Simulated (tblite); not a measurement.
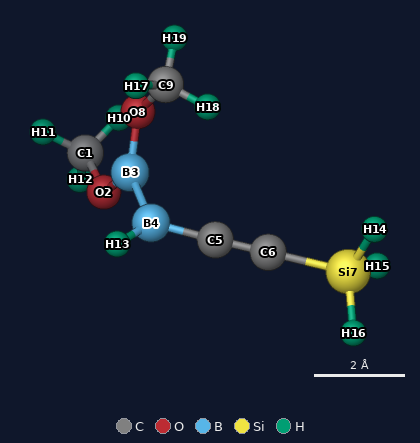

Figure 1. The structure as given in the input (ball-and-stick view, seen at a tilt; atoms are numbered from 1 in the order of the input).

# Run report: C$_{4}$H$_{10}$B$_{2}$O$_{2}$Si, frequency calculation

C$_{4}$H$_{10}$B$_{2}$O$_{2}$Si, SMILES COB(BC#C[SiH3])OC, computed with GFN2-xTB harmonic vibrations, gas phase (tblite 0.8.0).

It belongs to a series of runs on one base structure; here: H on B replaced by B(OMe)2.

The input
```
{"job": {"kind": "ir", "xc": "GFN2-xTB", "basis": "xTB"}, "charge": 0, "multiplicity": 1}
C     -2.712154    -2.222495     0.222579
O     -1.587576    -1.718162     0.910447
B     -1.160844    -0.437807     0.770910
B      0.203653     0.072223     1.627955
C      1.517707     0.215352     0.932586
C      2.571948     0.337275     0.333754
Si     4.174889     0.526460    -0.560276
O     -1.888282     0.356498    -0.082766
C     -1.558587     1.691316    -0.355002
H     -2.731323    -1.867340    -0.809437
H     -3.631661    -1.901731     0.718987
H     -2.648083    -3.311468     0.241393
H      0.159021     0.377962     2.761046
H      4.228064     1.899606    -1.072809
H      4.222489    -0.436117    -1.664917
H      5.274889     0.284602     0.377788
H     -1.790734     2.330901     0.502443
H     -0.495832     1.800545    -0.591971
H     -2.157387     2.011632    -1.209516
```

The first line tells a small driver script what to run in tblite; the rest is the geometry in Å.

Machine: 1 CPU thread, shared host.

Launched with:
```bash
OMP_NUM_THREADS=1 python <driver script> task.json out
```

Output
```
mode    cm-1     km/mol
  1     -15.0      0.22
  2       9.0      0.04
  3      22.2      0.36
  4      36.7      0.38
  5      43.0      0.30
  6     118.8      1.23
  7     132.7      1.51
  8     151.4      3.26
  9     174.3      2.88
 10     188.2      4.26
 11     197.7      2.00
 12     299.4      0.18
 13     315.7      1.55
 14     348.0      4.38
 15     439.3     13.19
 16     530.3     86.63
 17     542.1     82.14
 18     551.0      3.73
 19     613.7     32.14
 20     650.9     82.39
 21     666.8     13.73
 22     782.6    182.15
 23     787.3    447.37
 24     793.6    340.96
 25     941.0     23.63
 26     996.7     23.23
 27    1017.6    107.52
 28    1120.8     32.03
 29    1131.8     60.58
 30    1136.0      6.31
 31    1147.2      3.88
 32    1155.0     11.34
 33    1182.4    419.56
 34    1222.6    206.60
 35    1399.3      3.70
 36    1416.6      1.38
 37    1465.8      2.76
 38    1477.0      3.12
 39    1478.3      4.60
 40    1484.8      4.24
 41    2191.4     24.59
 42    2233.1    406.58
 43    2237.4    431.23
 44    2251.7    164.42
 45    2598.0    138.39
 46    2930.0     45.84
 47    2944.5     38.40
 48    2949.9     42.92
 49    2972.3     29.89
 50    2984.3     37.38
 51    2984.8     23.47
```

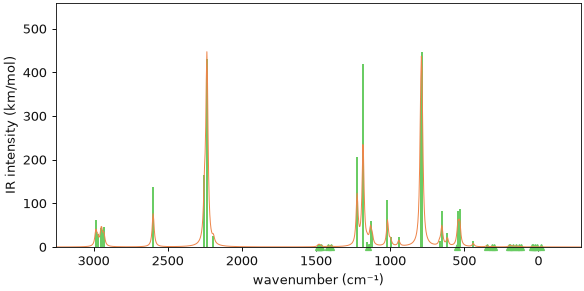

Figure 2. Harmonic infrared spectrum, unscaled: sticks (degenerate modes added up, dark ones marked on the axis) with a Lorentzian envelope of 16 cm⁻¹ full width, scaled to the tallest stick; imaginary modes are drawn at negative wavenumbers. 51 modes from 15i to 2985 cm⁻¹, 1 imaginary beyond 8i (15i cm⁻¹): not a clean minimum; so soft a mode can be a shallow saddle, an incomplete relaxation or noise of the force constants. The strongest line is at 787 cm⁻¹ (447 km/mol).

Results in brief

| quantity | value |
| --- | --- |
| outcome | converged |
| total energy | −706.8035 eV |
| zero-point energy | 82.1220 kcal/mol |
| wall time | 0.62 s |
| peak memory | 0.18 GiB |

Hardware used: one thread of Arm Neoverse V2. The machine was shared with other jobs.
